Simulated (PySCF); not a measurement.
**B₃H₅O: geometry relaxation**

B₃H₅O, SMILES BBOB, computed with PBE0-D3(BJ)/def2-SVP geometry optimisation, gas phase (PySCF 2.14.0).

It belongs to a series of runs on one base structure; here: H on B replaced by BH2.

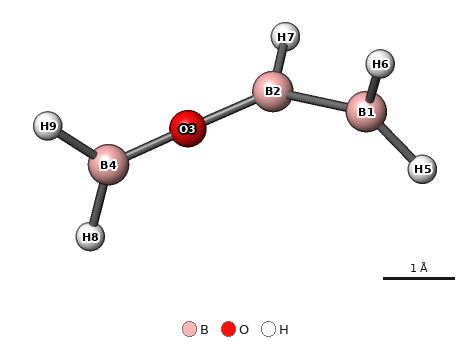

The input geometry (ball-and-stick view, seen at a tilt; atoms are numbered from 1 in the order of the input). Bond lengths as drawn: B–B 1.70 Å, B–H 1.15 to 1.22 Å and B–O 1.24 to 1.32 Å.

## Input file
```
{"job": {"xc": "PBE0", "basis": "def2-SVP", "d3": "d3bj", "grid": 1, "shake": 0.01, "kind": "geom"}, "charge": 0, "multiplicity": 1}
B      1.854260    -0.448630    -0.033350
B      0.513370     0.590350    -0.002120
O     -0.759040     0.253170     0.000710
B     -1.945370    -0.109990     0.016070
H      2.358310    -0.738710    -1.048000
H      2.352290    -0.791490     0.940770
H      0.749470     1.768460     0.029070
H     -2.540920    -0.242380    -1.007440
H     -2.524560    -0.297950     1.070550
```

The first line tells a small driver script what to run in PySCF; the rest is the geometry in Å.

Command:
```bash
OMP_NUM_THREADS=1 python <driver script> task.json out
```

## What the program printed
```
step   0  E = -152.47070524  max force = 0.103531
step   1  E = -152.48281625  max force = 0.022860
step   2  E = -152.48332606  max force = 0.010709
step   3  E = -152.48346387  max force = 0.001686
step   4  E = -152.48347774  max force = 0.000655
step   5  E = -152.48348288  max force = 0.000346
optimisation converged
```

## Trajectory as extended XYZ (Å, eV, eV/Å), 6 frames, from step=0 to step=5
```
9
Properties=species:S:1:pos:R:3:forces:R:3 step=0 energy=-4148.93922
B     1.8543   -0.4486   -0.0333   -1.5160   0.9804  -0.5632
B     0.5134    0.5904   -0.0021    1.3090  -0.1380   0.0067
O    -0.7590    0.2532    0.0007    4.2885   1.1742  -0.0096
B    -1.9454   -0.1100    0.0161   -5.3238  -1.4542   0.5120
H     2.3583   -0.7387   -1.0480    0.4957  -0.3075  -0.8962
H     2.3523   -0.7915    0.9408    0.8046  -0.5658   1.4559
H     0.7495    1.7685    0.0291    0.0988   0.4535   0.0020
H    -2.5409   -0.2424   -1.0074   -0.2583  -0.1141  -0.5241
H    -2.5246   -0.2979    1.0705    0.1015  -0.0286   0.0165
9
Properties=species:S:1:pos:R:3:forces:R:3 step=1 energy=-4149.26877
B     2.2413   -0.1977    0.0901    0.2179  -0.1093   0.1501
B     0.9280    0.8408    0.1357   -0.1679   0.1943  -0.0088
O    -0.3625    0.4821    0.1390   -0.9905  -0.3581   0.0196
B    -1.6581    0.0805    0.1622    1.1755   0.3027  -0.0756
H     2.7690   -0.5240   -0.9516   -0.0124  -0.0180   0.0323
H     2.7831   -0.5707    1.1182   -0.0790   0.0271  -0.1799
H     1.1520    2.0436    0.1717    0.0308  -0.0321   0.0006
H    -2.2274   -0.0585   -0.8901   -0.0686   0.0054  -0.0834
H    -2.1625   -0.1317    1.2320   -0.1057  -0.0120   0.1451
9
Properties=species:S:1:pos:R:3:forces:R:3 step=2 energy=-4149.28265
B     2.2347   -0.1949    0.0907    0.0317  -0.0017   0.0500
B     0.9243    0.8620    0.1369    0.0421   0.0286  -0.0194
O    -0.3613    0.4855    0.1404   -0.5141  -0.1767   0.0214
B    -1.6396    0.0704    0.1618    0.5507   0.2334   0.0000
H     2.7540   -0.5377   -0.9487   -0.0077  -0.0049  -0.0017
H     2.7653   -0.5823    1.1110   -0.0128  -0.0028  -0.0382
H     1.1517    2.0630    0.1727   -0.0372  -0.0262   0.0011
H    -2.2121   -0.0651   -0.8941   -0.0283  -0.0272  -0.0036
H    -2.1542   -0.1364    1.2365   -0.0243  -0.0226  -0.0097
9
Properties=species:S:1:pos:R:3:forces:R:3 step=3 energy=-4149.28640
B     2.2364   -0.1928    0.0942   -0.0867   0.0124  -0.0240
B     0.9228    0.8656    0.1384    0.0844  -0.0054  -0.0002
O    -0.3624    0.4869    0.1418   -0.0097  -0.0113  -0.0182
B    -1.6298    0.0780    0.1597    0.0019  -0.0325   0.0423
H     2.7457   -0.5394   -0.9485    0.0094   0.0062  -0.0087
H     2.7646   -0.5904    1.1076    0.0247  -0.0072   0.0317
H     1.1420    2.0659    0.1733   -0.0163   0.0123  -0.0027
H    -2.2086   -0.0734   -0.8932    0.0092   0.0148   0.0123
H    -2.1477   -0.1359    1.2340   -0.0169   0.0108  -0.0327
9
Properties=species:S:1:pos:R:3:forces:R:3 step=4 energy=-4149.28677
B     2.2316   -0.1941    0.0941   -0.0052   0.0185  -0.0112
B     0.9243    0.8682    0.1395    0.0337  -0.0026   0.0025
O    -0.3601    0.4854    0.1451    0.0255   0.0056   0.0269
B    -1.6259    0.0742    0.1633   -0.0302   0.0047  -0.0240
H     2.7380   -0.5392   -0.9509    0.0020  -0.0064  -0.0009
H     2.7647   -0.5907    1.1066    0.0060  -0.0102   0.0086
H     1.1406    2.0692    0.1710   -0.0145   0.0013  -0.0022
H    -2.1964   -0.0731   -0.8941   -0.0194  -0.0103   0.0087
H    -2.1538   -0.1354    1.2325    0.0021  -0.0006  -0.0083
9
Properties=species:S:1:pos:R:3:forces:R:3 step=5 energy=-4149.28691
B     2.2331   -0.1935    0.0940    0.0106   0.0017   0.0032
B     0.9254    0.8674    0.1406    0.0073   0.0104  -0.0077
O    -0.3593    0.4843    0.1454   -0.0004  -0.0110   0.0038
B    -1.6261    0.0741    0.1616   -0.0109   0.0178   0.0021
H     2.7400   -0.5386   -0.9510   -0.0017  -0.0023   0.0013
H     2.7667   -0.5912    1.1066   -0.0009  -0.0037  -0.0036
H     1.1389    2.0691    0.1716   -0.0067  -0.0023   0.0007
H    -2.2021   -0.0740   -0.8926    0.0059  -0.0044  -0.0040
H    -2.1536   -0.1331    1.2310   -0.0032  -0.0062   0.0042
```

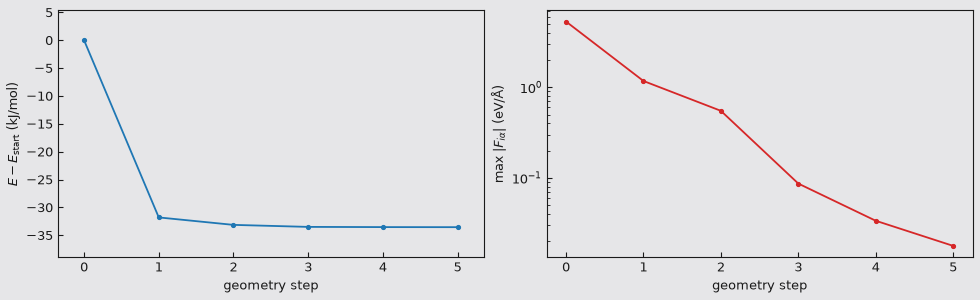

Progress of the relaxation, step by step (steps are counted from 0).

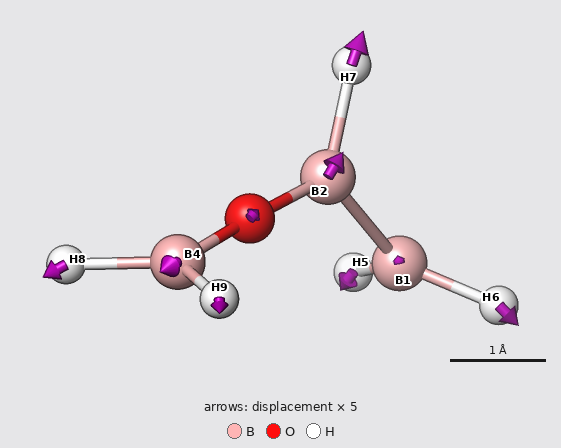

The starting structure with the displacements as pink arrows, magnified 5 times (ball-and-stick view, seen at a tilt). The two geometries are laid on each other by the best rigid fit. The largest move after the best rigid fit is that of H7, 0.079 Å. By element the largest moves are H 0.079 Å, B 0.065 Å, O 0.030 Å. Among the contacts that change: O3–B4 1.241 → 1.332 Å, B1–H6 1.147 → 1.212 Å, B1–H5 1.169 → 1.212 Å, B2–O3 1.316 → 1.341 Å. Among the angles that change: H8–B4–H9 119.3° → 122.8°, B1–B2–O3 127.4° → 124.3°, B1–B2–H7 116.5° → 119.0°. After 5 geometry steps the energy has fallen by 33.5 kJ/mol. The largest force component goes from 5.3 to 0.018 eV/Å. (Atoms are counted from 1 in the order of the input.)

## Summary

```json
{"quantity": "outcome", "value": "converged"}
{"quantity": "total energy", "value": "−152.483483 hartree"}
{"quantity": "dipole moment", "value": "0.30 D"}
{"quantity": "point group", "value": "Cs"}
{"quantity": "hardware", "value": "1 CPU thread, shared host"}
{"quantity": "wall time", "value": "10 s"}
{"quantity": "peak memory", "value": "0.33 GiB"}
```

Hardware used: one thread of Arm Neoverse V1. The machine was shared with other jobs.
